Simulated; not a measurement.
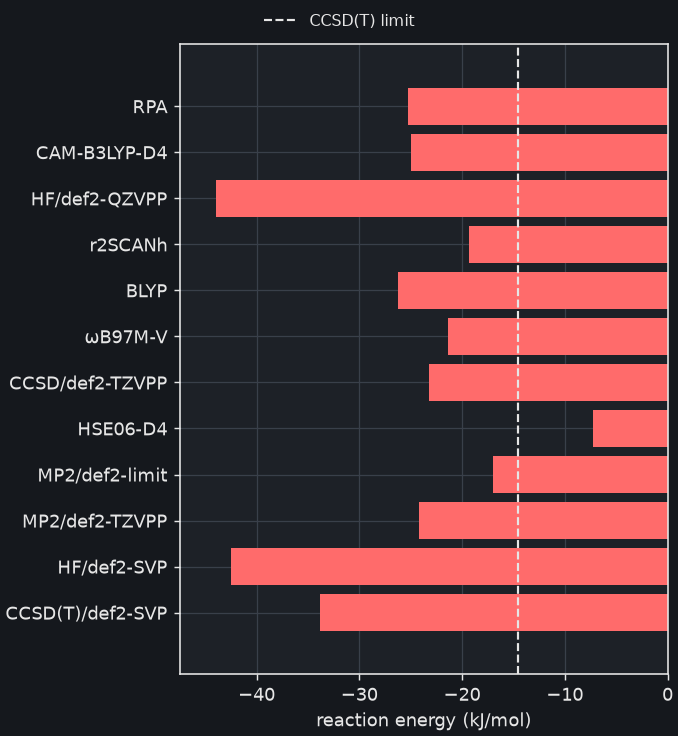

Electronic reaction energy of GeSiNH₇S (N[SiH2][GeH2][SH]) + H₂O (O) → GeH₄SO ([OH][GeH2][SH]) + SiNH₅ (N[SiH3]) (SMILES in brackets) at several levels (functionals in def2-TZVPP unless a basis is named), isolated molecules at PBE0-D4 triple-zeta geometries, minima by their frequencies, no zero-point or thermal terms. The line is frozen-core CCSD(T) at the basis limit (MP2 extrapolated from triple and quadruple zeta, plus CCSD(T) less MP2 in a smaller set). RPA holds a correlation term that converges slowly with the basis, so part of the distance to the limit is basis error. No dispersion term is added to r2SCANh and BLYP. The distance of CCSD/def2-TZVPP, MP2/def2-TZVPP, HF/def2-SVP and CCSD(T)/def2-SVP to the limit includes basis error. The limit lies 7.2 kJ/mol from CCSD(T)/def2-TZVPP, so the line itself is uncertain by a part of that.

Which level comes closest to the line (CCSD(T) limit), and which misses most?

Answer. Closest MP2/def2-limit (−17.0 kJ/mol), against −14.6 kJ/mol; farthest HF/def2-QZVPP (−43.9 kJ/mol).

Give the values.

Answer.
| level | kJ/mol | less CCSD(T) limit |
| --- | --- | --- |
| RPA | −25.2 | −10.7 |
| CAM-B3LYP-D4 | −25.0 | −10.4 |
| HF/def2-QZVPP | −43.9 | −29.4 |
| r2SCANh | −19.4 | −4.8 |
| BLYP | −26.2 | −11.6 |
| ωB97M-V | −21.3 | −6.8 |
| CCSD/def2-TZVPP | −23.2 | −8.7 |
| HSE06-D4 | −7.2 | 7.3 |
| MP2/def2-limit | −17.0 | −2.5 |
| MP2/def2-TZVPP | −24.2 | −9.6 |
| HF/def2-SVP | −42.4 | −27.9 |
| CCSD(T)/def2-SVP | −33.9 | −19.3 |
| CCSD(T) limit | −14.6 | 0.0 |

Known limits of this run: no scalar relativity up to krypton; outer-core shells are correlated without core-valence functions, which makes the correlated values less sure; one conformer of each flexible molecule.
